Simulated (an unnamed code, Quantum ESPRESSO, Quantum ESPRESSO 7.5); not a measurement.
**Cd(0001), 4 layers, one monolayer of H on top sites against a metal electrode**

How does the Fermi level of Cd(0001), 4 layers, one monolayer of H on top sites move as charge is added against a counter-electrode?

Main program and level: Quantum ESPRESSO 7.5; plane-wave DFT, PBE, GBRV ultrasoft pseudopotentials (geometry by the unnamed code with PAW datasets; geometry under PBE).

## 1. The structure

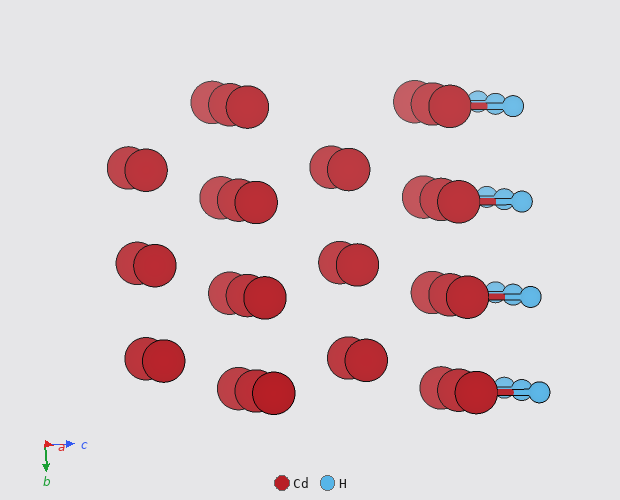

Start, viewed from the side, with the c axis across the page; cadmium red, hydrogen blue. 2×3×1 cells are drawn. Some periodic images of atoms are drawn too.

The cell holds 5 atoms: 4 Cd and 1 H. Cell: a = 2.980 Å, b = 2.980 Å, c = 26.430 Å, α = 90.0°, β = 90.0°, γ = 60.0°. It derives from Cd. Vacuum lies along c.

## 2. Relaxation with the unnamed code

The geometry comes first, from a plane-wave PAW code, so that the later runs on this slab share one structure.

input.yaml reads:

```yaml
crystal:
  lattice:
    - [2.98, 0.0, 0.0]
    - [1.49, 2.5807557033, 0.0]
    - [0.0, 0.0, 26.43042]
  atoms:
    - { symbol: Cd, position: [0.6666666667, 0.6666666667, 0.2951144931] }
    - { symbol: Cd, position: [0.0, 0.0, 0.4014366779] }
    - { symbol: Cd, position: [0.6666666667, 0.6666666667, 0.5077588627] }
    - { symbol: Cd, position: [0.0, 0.0, 0.6140810475] }
    - { symbol: H, position: [0.0, 0.0, 0.6802926325] }
kpoints:
  mp_grid: { grid: [12, 12, 1] }
hamiltonian:
  xc: pbe
scf:
  occupations: { method: fermi_dirac, width: 0.1 }
  convergence: { dr2_threshold: 1.0e-08 }
efield:
  axis: 3
  dipole_correction: true
  ramp_position: 0.97
  ramp_width: 0.04
relax:
  f_tol: 0.01
  constraints: [{ sites: [0, 1] }]
output:
  write_potential: true
  write_density: true
  volumetric_format: npy
```

Run with:

```bash
$ dft run input.yaml --threads 4 --pin off --max-ram 8192MiB --backend cpu --events-out ev --progress --plain --runs-dir out
```

Numbers of over 12 decimals in the logs are rounded to 6 here.

What it wrote:

```text
Engine: dft, aarch64-unknown-linux-gnu
Pseudopotentials: kind: paw
Pseudopotential: Cd, paw, valence charge 20, recommended cutoff 420 eV (normal), Cd.paw
Pseudopotential: H, paw, valence charge 1, recommended cutoff 420 eV (normal), H.paw
Functional definition: PBE
  parameter kappa = 0.804
  parameter beta = 0.066725
  exchange = pbe_x(kappa = kappa, mu = beta*pi^2/3)
  correlation = pbe_c(beta = beta)
Crystal: 5 atoms, lattice volume = 203.267 Å³
Basis set: ecut = 420 eV, 3869 PW (Γ), exchange–correlation on 40×40×360 points (8 copies of the dense FFT grid, shifted against one another)
Bands: 49, of which v1, the nominal top of the filled ones, is band 41 counted from 1 (40 counted from 0)
Symmetry: 6 space group operations
Space group: P3m1 (ITA 156), of the structure as read, at distance tolerance 5.9e-5 Å
k-points: 19 of 144 (time reversal used)
Non-local potential: Cd, projectors of the file, l = 0: 3, l = 1: 2, l = 2: 2, l = 3: 1
Non-local potential: H, projectors of the file, l = 0: 2, l = 1: 1
PAW form: soft (Blöchl's): semilocal exchange-correlation on the pseudo side does not see the compensation charge
PAW one-centre angular grid: Cd, 590 points (default); XC on 64 Gauss nodes
PAW one-centre angular grid: H, 110 points (default); XC on 64 Gauss nodes
Initial density: superposition of atomic densities (neutral atoms: chi_scale 0, normalization atom), corrected by the library's trained network
Initial wavefunctions: pseudopotential atomic-orbital guess
Functional: x = pbe(κ = 0.804, μ = 0.219515), c = pbe(β = 0.066725)
SCF iter   1: F=—  HF=-33032.375728 eV  |F-HF|=—  |Δ(HF+E_count)|=         —  Δρ=2.43e-3  dr2=1.33e-1  ethr=1.77e-3  p=-0.077 e·Å  D=-6.86e-2 V/Å  ΔV_dip=1.81 eV  dr2_dipole=5.53e-2  V_vac-E_F(+/−)=5.79/3.97 eV  ⟨swp⟩=10.8  Hψ=4362  notcnv=0  defer=12
efield: sawtooth ramp at fractional position 0.9700 (set: `efield.ramp_position`, or a place that a band, a saddle search or an elastic batch's reference lends), width 0.0400; the density the first Hamiltonian is built on has a dipole p = -0.077 e·Å; the dipole correction subtracts the counter field D = -6.86e-2 V/Å, which shifts the + side's vacuum level by +1.81 eV against the − side's; the planar-averaged density in the ramp window peaks in size at 3.8e-5 e/Å³
preconditioner: auto → LDOS  [insulator: Δε(μ)=0.307 eV  Ē_g=12.273 eV  σ=0.100 eV  W_gap=0.64  n_scr=18 (ndim 8)  ℏωp=18.2 eV  f_vac=0.523  D(μ)=0.77/eV (n_scr^D=6)  ε∞_Penn≈3.2  β→1.0]
SCF iter   2: F=—  HF=-33032.374877 eV  |F-HF|=—  |Δ(HF+E_count)|=   8.51e-4  Δρ=2.26e-3  dr2=4.51e-2  ethr=1.65e-4  p=-0.090 e·Å  D=-8.02e-2 V/Å  ΔV_dip=2.12 eV  dr2_dipole=3.94e-3  V_vac-E_F(+/−)=5.93/3.81 eV  ⟨swp⟩=2.6  Hψ=1613  notcnv=0  defer=34
SCF iter   3: F=—  HF=-33032.369768 eV  |F-HF|=—  |Δ(HF+E_count)|=   5.11e-3  Δρ=8.25e-4  dr2=2.93e-3  ethr=5.57e-5  p=-0.090 e·Å  D=-7.97e-2 V/Å  ΔV_dip=2.11 eV  dr2_dipole=1.78e-5  V_vac-E_F(+/−)=5.89/3.78 eV  ⟨swp⟩=2.0  Hψ=1416  notcnv=0  defer=34
SCF iter   4: F=—  HF=-33032.369254 eV  |F-HF|=—  |Δ(HF+E_count)|=   5.14e-4  Δρ=8.41e-5  dr2=5.82e-5  ethr=3.61e-6  p=-0.089 e·Å  D=-7.96e-2 V/Å  ΔV_dip=2.10 eV  dr2_dipole=2.92e-5  V_vac-E_F(+/−)=5.89/3.79 eV  ⟨swp⟩=2.0  Hψ=1370  notcnv=0  defer=33
SCF iter   5: F=—  HF=-33032.369349 eV  |F-HF|=—  |Δ(HF+E_count)|=   9.50e-5  Δρ=3.18e-5  dr2=5.68e-6  ethr=7.19e-8  p=-0.090 e·Å  D=-8.00e-2 V/Å  ΔV_dip=2.12 eV  dr2_dipole=6.47e-7  V_vac-E_F(+/−)=5.89/3.78 eV  ⟨swp⟩=2.3  Hψ=1426  notcnv=0  defer=33
SCF iter   6: F=—  HF=-33032.369353 eV  |F-HF|=—  |Δ(HF+E_count)|=   4.15e-6  Δρ=9.66e-6  dr2=3.99e-7  ethr=7.01e-9  p=-0.090 e·Å  D=-8.01e-2 V/Å  ΔV_dip=2.12 eV  dr2_dipole=9.83e-8  V_vac-E_F(+/−)=5.89/3.77 eV  ⟨swp⟩=2.0  Hψ=1436  notcnv=0  defer=30
SCF iter   7: F=—  HF=-33032.369353 eV  |F-HF|=—  |Δ(HF+E_count)|=   7.91e-8  Δρ=3.36e-6  dr2=4.56e-8  ethr=4.93e-10  p=-0.090 e·Å  D=-8.02e-2 V/Å  ΔV_dip=2.12 eV  dr2_dipole=1.43e-9  V_vac-E_F(+/−)=5.89/3.77 eV  ⟨swp⟩=2.0  Hψ=1330  notcnv=0  defer=30
SCF iter   8: F=-33032.369353 eV  HF=-33032.369353 eV  |F-HF|=8.33e-9  |Δ(HF+E_count)|=   3.57e-8  Δρ=1.04e-6  dr2=3.92e-9  ethr=1.23e-11  p=-0.090 e·Å  D=-8.02e-2 V/Å  ΔV_dip=2.12 eV  dr2_dipole=2.47e-10  V_vac-E_F(+/−)=5.89/3.77 eV  ⟨swp⟩=9.2  Hψ=5984  notcnv=0
SCF 1 converged in 8 iterations: F = -33032.369353 eV  dr2 = 3.92e-9
  greatest PAW one-centre occupation: 1.000 electrons in one spin orbital (limit 2), on the Cd atom at site 3 (counted from 0), in its partial waves of l = 0
relax step   1: F+E_penalty+E_count = -33032.36935326 eV  Δ(F+E_penalty+E_count) = +0.000e0 eV  max|allowed force component| = 3.153e-1 eV/Å  Δτ_max = 0.0000 Å  (8 SCF iters, accepted)
Initial density: handed on by an earlier stage of this run
Initial wavefunctions: those handed on with the density
iter 1 solved again at ethr=1.21e-4 eV; its pass at ethr=3.10e-3 eV (dr2=9.78e-2 eV) is discarded
SCF iter   1: F=—  HF=-33032.406346 eV  |F-HF|=—  |Δ(HF+E_count)|=         —  Δρ=6.35e-3  dr2=9.51e-2  ethr=1.21e-4  p=-0.090 e·Å  D=-8.02e-2 V/Å  ΔV_dip=2.12 eV  dr2_dipole=2.88e-3  V_vac-E_F(+/−)=5.82/3.70 eV  ⟨swp⟩=1.3  Hψ=3654  notcnv=0  defer=30
efield: sawtooth ramp at fractional position 0.9700 (set: `efield.ramp_position`, or a place that a band, a saddle search or an elastic batch's reference lends), width 0.0400; the density the first Hamiltonian is built on has a dipole p = -0.090 e·Å; the dipole correction subtracts the counter field D = -8.02e-2 V/Å, which shifts the + side's vacuum level by +2.12 eV against the − side's; the planar-averaged density in the ramp window peaks in size at 5.6e-7 e/Å³
preconditioner: auto → LDOS  [metal: Δε(μ)=0.133 eV  Ē_g=12.402 eV  σ=0.100 eV  W_gap=0.32  n_scr=18 (ndim 8)  ℏωp=18.2 eV  f_vac=0.530  D(μ)=0.85/eV (n_scr^D=6)  β→1.0]
SCF iter   2: F=—  HF=-33032.406758 eV  |F-HF|=—  |Δ(HF+E_count)|=   4.12e-4  Δρ=3.84e-3  dr2=9.44e-2  ethr=1.17e-4  p=-0.093 e·Å  D=-8.27e-2 V/Å  ΔV_dip=2.19 eV  dr2_dipole=1.23e-2  V_vac-E_F(+/−)=5.86/3.68 eV  ⟨swp⟩=2.3  Hψ=1530  notcnv=0  defer=30
SCF iter   3: F=—  HF=-33032.389182 eV  |F-HF|=—  |Δ(HF+E_count)|=   1.76e-2  Δρ=8.19e-4  dr2=1.70e-3  ethr=1.16e-4  p=-0.089 e·Å  D=-7.97e-2 V/Å  ΔV_dip=2.11 eV  dr2_dipole=5.41e-5  V_vac-E_F(+/−)=5.80/3.69 eV  ⟨swp⟩=2.0  Hψ=1578  notcnv=0  defer=30
SCF iter   4: F=—  HF=-33032.388894 eV  |F-HF|=—  |Δ(HF+E_count)|=   2.88e-4  Δρ=3.00e-4  dr2=4.07e-4  ethr=2.09e-6  p=-0.089 e·Å  D=-7.95e-2 V/Å  ΔV_dip=2.10 eV  dr2_dipole=1.47e-5  V_vac-E_F(+/−)=5.79/3.69 eV  ⟨swp⟩=3.0  Hψ=1855  notcnv=0  defer=31
[...]
SCF iter   2: F=—  HF=-33032.402237 eV  |F-HF|=—  |Δ(HF+E_count)|=   1.09e-4  Δρ=1.29e-3  dr2=1.02e-2  ethr=1.00e-5  p=-0.088 e·Å  D=-7.84e-2 V/Å  ΔV_dip=2.07 eV  dr2_dipole=1.20e-3  V_vac-E_F(+/−)=5.79/3.72 eV  ⟨swp⟩=2.3  Hψ=1643  notcnv=0  defer=29
SCF iter   3: F=—  HF=-33032.400274 eV  |F-HF|=—  |Δ(HF+E_count)|=   1.96e-3  Δρ=2.99e-4  dr2=3.21e-4  ethr=1.00e-5  p=-0.089 e·Å  D=-7.91e-2 V/Å  ΔV_dip=2.09 eV  dr2_dipole=1.25e-5  V_vac-E_F(+/−)=5.80/3.71 eV  ⟨swp⟩=2.0  Hψ=1409  notcnv=0  defer=29
SCF iter   4: F=—  HF=-33032.400228 eV  |F-HF|=—  |Δ(HF+E_count)|=   4.59e-5  Δρ=1.45e-4  dr2=9.72e-5  ethr=3.96e-7  p=-0.089 e·Å  D=-7.90e-2 V/Å  ΔV_dip=2.09 eV  dr2_dipole=4.32e-7  V_vac-E_F(+/−)=5.80/3.71 eV  ⟨swp⟩=2.9  Hψ=1752  notcnv=0  defer=29
SCF iter   5: F=—  HF=-33032.400208 eV  |F-HF|=—  |Δ(HF+E_count)|=   2.05e-5  Δρ=4.69e-5  dr2=6.82e-6  ethr=1.20e-7  p=-0.089 e·Å  D=-7.89e-2 V/Å  ΔV_dip=2.09 eV  dr2_dipole=1.56e-7  V_vac-E_F(+/−)=5.80/3.71 eV  ⟨swp⟩=2.0  Hψ=1367  notcnv=0  defer=29
SCF iter   6: F=—  HF=-33032.400234 eV  |F-HF|=—  |Δ(HF+E_count)|=   2.61e-5  Δρ=1.28e-5  dr2=3.91e-7  ethr=8.42e-9  p=-0.089 e·Å  D=-7.89e-2 V/Å  ΔV_dip=2.09 eV  dr2_dipole=7.28e-10  V_vac-E_F(+/−)=5.80/3.71 eV  ⟨swp⟩=2.0  Hψ=1368  notcnv=0  defer=26
SCF iter   7: F=—  HF=-33032.400234 eV  |F-HF|=—  |Δ(HF+E_count)|=   2.90e-7  Δρ=3.73e-6  dr2=4.79e-8  ethr=4.83e-10  p=-0.089 e·Å  D=-7.89e-2 V/Å  ΔV_dip=2.08 eV  dr2_dipole=1.45e-9  V_vac-E_F(+/−)=5.80/3.71 eV  ⟨swp⟩=2.3  Hψ=1505  notcnv=0  defer=26
SCF iter   8: F=-33032.400234 eV  HF=-33032.400234 eV  |F-HF|=7.92e-9  |Δ(HF+E_count)|=   3.47e-8  Δρ=6.82e-7  dr2=1.32e-9  ethr=1.23e-11  p=-0.089 e·Å  D=-7.89e-2 V/Å  ΔV_dip=2.08 eV  dr2_dipole=4.96e-10  V_vac-E_F(+/−)=5.80/3.71 eV  ⟨swp⟩=9.1  Hψ=5866  notcnv=0
SCF 3 converged in 8 iterations: F = -33032.400234 eV  dr2 = 1.32e-9
relax step   3: F+E_penalty+E_count = -33032.40023395 eV  Δ(F+E_penalty+E_count) = -1.139e-2 eV  max|allowed force component| = 3.754e-2 eV/Å  Δτ_max = 0.0557 Å  (8 SCF iters, accepted)
SCF iter   1: F=—  HF=-33032.400356 eV  |F-HF|=—  |Δ(HF+E_count)|=         —  Δρ=3.43e-4  dr2=2.88e-4  ethr=2.06e-6  p=-0.089 e·Å  D=-7.89e-2 V/Å  ΔV_dip=2.08 eV  dr2_dipole=1.96e-5  V_vac-E_F(+/−)=5.79/3.71 eV  ⟨swp⟩=3.4  Hψ=1912  notcnv=0  defer=32
efield: sawtooth ramp at fractional position 0.9700 (set: `efield.ramp_position`, or a place that a band, a saddle search or an elastic batch's reference lends), width 0.0400; the density the first Hamiltonian is built on has a dipole p = -0.089 e·Å; the dipole correction subtracts the counter field D = -7.89e-2 V/Å, which shifts the + side's vacuum level by +2.08 eV against the − side's; the planar-averaged density in the ramp window peaks in size at 1.7e-6 e/Å³
preconditioner: auto → LDOS  [metal: Δε(μ)=0.205 eV  Ē_g=12.374 eV  σ=0.100 eV  W_gap=0.46  n_scr=18 (ndim 8)  ℏωp=18.2 eV  f_vac=0.529  D(μ)=0.82/eV (n_scr^D=6)  β→1.0]
SCF iter   2: F=—  HF=-33032.400324 eV  |F-HF|=—  |Δ(HF+E_count)|=   3.24e-5  Δρ=2.14e-4  dr2=3.47e-4  ethr=3.56e-7  p=-0.089 e·Å  D=-7.91e-2 V/Å  ΔV_dip=2.09 eV  dr2_dipole=6.27e-5  V_vac-E_F(+/−)=5.80/3.71 eV  ⟨swp⟩=2.1  Hψ=1579  notcnv=0  defer=32
SCF iter   3: F=—  HF=-33032.400289 eV  |F-HF|=—  |Δ(HF+E_count)|=   3.45e-5  Δρ=4.86e-5  dr2=4.93e-6  ethr=3.56e-7  p=-0.089 e·Å  D=-7.90e-2 V/Å  ΔV_dip=2.09 eV  dr2_dipole=6.12e-7  V_vac-E_F(+/−)=5.80/3.71 eV  ⟨swp⟩=2.0  Hψ=1320  notcnv=0  defer=32
SCF iter   4: F=—  HF=-33032.400330 eV  |F-HF|=—  |Δ(HF+E_count)|=   4.07e-5  Δρ=2.67e-5  dr2=2.82e-6  ethr=6.08e-9  p=-0.089 e·Å  D=-7.90e-2 V/Å  ΔV_dip=2.09 eV  dr2_dipole=4.64e-8  V_vac-E_F(+/−)=5.80/3.71 eV  ⟨swp⟩=3.0  Hψ=1816  notcnv=0  defer=32
SCF iter   5: F=—  HF=-33032.400329 eV  |F-HF|=—  |Δ(HF+E_count)|=   4.86e-7  Δρ=5.55e-6  dr2=8.87e-8  ethr=3.48e-9  p=-0.089 e·Å  D=-7.90e-2 V/Å  ΔV_dip=2.09 eV  dr2_dipole=7.55e-9  V_vac-E_F(+/−)=5.80/3.71 eV  ⟨swp⟩=2.0  Hψ=1367  notcnv=0  defer=32
SCF iter   6: F=-33032.400330 eV  HF=-33032.400330 eV  |F-HF|=5.35e-8  |Δ(HF+E_count)|=   1.05e-7  Δρ=1.74e-6  dr2=4.12e-9  ethr=1.23e-11  p=-0.089 e·Å  D=-7.90e-2 V/Å  ΔV_dip=2.09 eV  dr2_dipole=4.32e-11  V_vac-E_F(+/−)=5.80/3.71 eV  ⟨swp⟩=7.3  Hψ=6183  notcnv=0
SCF 4 converged in 6 iterations: F = -33032.400330 eV  dr2 = 4.12e-9
relax step   4: F+E_penalty+E_count = -33032.40032957 eV  Δ(F+E_penalty+E_count) = -9.562e-5 eV  max|allowed force component| = 5.107e-3 eV/Å  Δτ_max = 0.0096 Å  (6 SCF iters, accepted)
NSCF: frozen V_eff on 19 k-points
the band table was solved once a step of the walk had ended and its energy, with any forces and stress, was formed, with the checks that follow a solve (4782 applications of the Hamiltonian). They found nothing against the state; the energy, forces and stress were not computed again (output.eigenvalues in the input reference)
WARN: The input density's exchange-correlation potential varies sharply where the density is thin. Do not read a vacuum level from v_tot or v_xc, or from such a field of the output density. On a cell that repeats whose density bears no net charge and no dipole along the vacuum's axis use v_es (v_loc + v_h of the components); under efield.dipole_correction with no amplitude use v_es + v_field, which holds any external [...]
SCF converged after 6 iterations
Free energy (F): -33032.400330 eV
Harris-Foulkes:  -33032.400330 eV  (|F-HF|=5.35e-8)
Internal energy: -33032.370680 eV  (E = F + TS)
E sigma→0 (E₀):  -33032.385505 eV
Entropy (-TS):   -0.029650 eV (-5.930 meV/atom)
Fermi energy:    3.527495 eV
Dipole field:    D = -0.079054 V/Å  (p = -0.088804 e·Å, saw-weighted, corrected)
Work function:   Φ+ = 5.7973 eV   Φ− = 3.7078 eV
Levels:          The Fermi level and band energies are counted from a zero that moves with the ramp; work functions are not
--- Per-component energies (eV) ---
  E_band       = -2471.946153
  E_kinetic    = 2032.285742
  E_local      = -127575.226374  (includes V_loc(G=0)·N_el)
  E_nonlocal   = 128.674783
  E_hartree    = 62999.806112
  E_xc         = -717.572384
  E_vxc        = -900.416944  (∫ρ·V_xc dr)
  E_paw        = -16327.239287  (= ΣΔE_a)
  E_vpaw       = -2151.277060  (= ΣTr[D̂ρ^β])
  E_aug_tail   = -0.001023  (compensation charges beyond the density's cutoff)
  E_efield     = 0.003510  (sawtooth field / dipole correction)
  E_vefield    = -5.610413  (∫n·V_field dr)
  E_ewald      = 46426.898241
  E_smearing   = -0.029650  (= −TS)
  E_closure    = -0.000000  (closes the sum)
  Σ components = -33032.400330   (vs F -33032.400330, Δ=0.00e0)
--- Forces (eV/Å), atoms counted from 1 ---
  atom   1  Cd    -0.00000000     0.00000000    -0.10721463
  atom   2  Cd     0.00000000    -0.00000000     0.11106310
  atom   3  Cd    -0.00000000     0.00000000    -0.00099730
  atom   4  Cd     0.00000000    -0.00000000     0.00226179
  atom   5  H     -0.00000000    -0.00000000    -0.00510715
  max |Σ_I F_I| component: 5.82e-6 eV/Å
--- Band table (eV; the first three rows and the last of 19) ---
  k-point 0: bands = [... 37 lower, -4.4368, -3.0026, -1.4098, 0.7359, 3.3057, 5.8190, 7.1169, 8.1936, ... 4 higher]
  k-point 1: bands = [... 37 lower, -4.2332, -2.8278, -1.2541, 0.9465, 3.4588, 5.9643, 7.2768, 8.3534, ... 4 higher]
  k-point 2: bands = [... 37 lower, -3.6954, -2.3242, -0.7999, 1.5333, 3.9142, 6.3962, 7.7526, 8.8277, ... 4 higher]
  k-point 18: bands = [... 37 lower, 3.7131, 3.7485, 4.1287, 4.4149, 4.5507, 4.9211, 5.7631, 6.2111, ... 4 higher]
--- Relaxed structure (4 steps of the walk, 4 accepted, 0 SCFs on fresh bases) ---
  F+E_penalty+E_count = -33032.40032957 eV   max|allowed force component| = 5.107e-3 eV/Å
  atoms:
    - { symbol: Cd, position: [0.666667, 0.666667, 0.2951144931] }
    - { symbol: Cd, position: [0, 0, 0.401437] }
    - { symbol: Cd, position: [0.666667, 0.666667, 0.510074] }
    - { symbol: Cd, position: [-1.4322899232276582e-18, 0, 0.609717] }
    - { symbol: H, position: [-1.8519069933471976e-18, 0, 0.674651] }
```

Elapsed: 13 s, on 4 threads of Arm Neoverse V2, shared host; peak memory 0.55 GiB; 51 s of CPU time.

Step by step:

```csv
step,energy less that of the first step (eV),largest force component (eV/Å)
1,0.0000,0.3153
2,-0.0195,0.2698
3,-0.0309,0.0375
4,-0.0310,0.0051
```

Forces are held to the 6 operations that the run works with; a distortion that breaks them can't arise in this run.

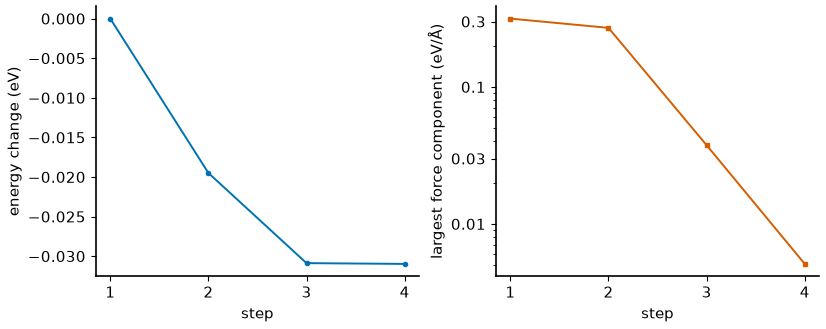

Energy and largest force along the relaxation.

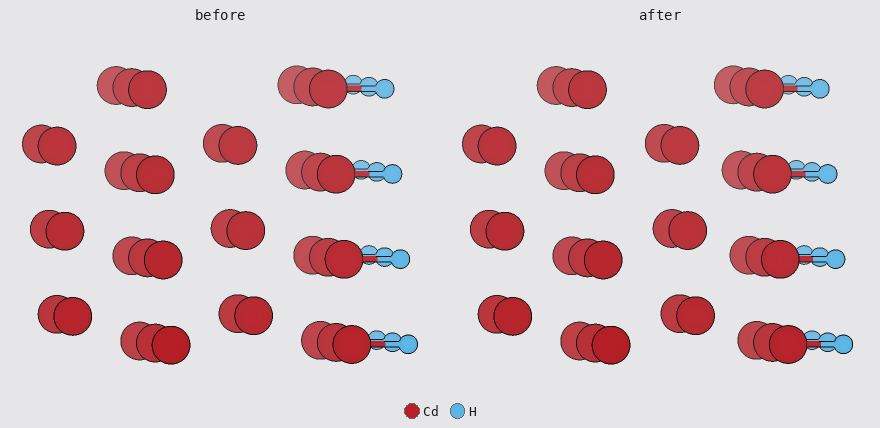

Before and after, at one scale.

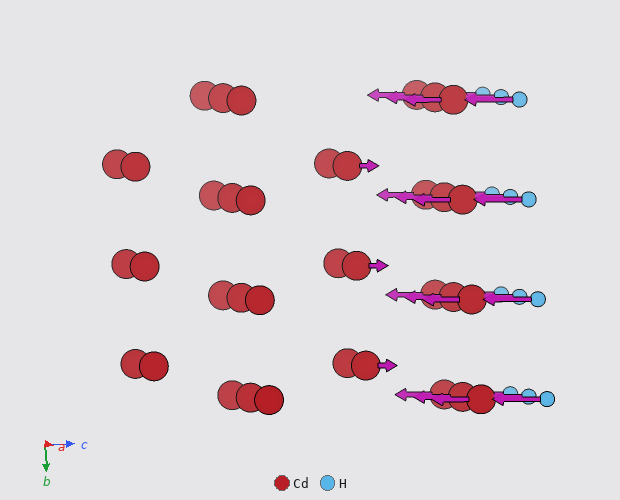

Displacements in the relaxation, exaggerated; the longest in the cell stands for 0.15 Å. 2×3×1 cells are drawn. Some periodic images of atoms are drawn too.

The atoms that moved most (Å):

```csv
atom,dx,dy,dz,length
H5,0.000,0.000,-0.149,0.149
Cd4,0.000,0.000,-0.115,0.115
Cd3,0.000,0.000,0.061,0.061
```

The relaxation lowers the energy by 6 meV an atom. Held were the atoms numbered 1 and 2; the forces quoted are those on the free ones.

Numbers from this step:

| Quantity | Value |
| --- | --- |
| free energy | -33032.4003 eV |
| energy at zero smearing | -33032.3855 eV |
| smearing term TS | 0.02965 eV |
| Fermi energy | 3.527 eV |
| symmetry operations | 6 |
| work function of the upper face | 5.797 eV |
| work function of the lower face | 3.708 eV |
| dipole along the normal | -0.08880 e·Å |

(Part 1 of 5 ends here.)

[Logs are printed without paths, hosts, clocks, repeated set-up lines and the standing remarks that a program may print on its own settings, such as how far it seeks lower states.]

[Hosts, paths, dates, database ids (printed as entryN), source tags and the programs' standing remarks are cut or masked in the printed files.]

[Maps of the electrostatic potential energy from the unnamed code leave out the sawtooth potential of an applied field or a dipole correction, so their vacuum need not be flat; planar profiles and work functions include it.]
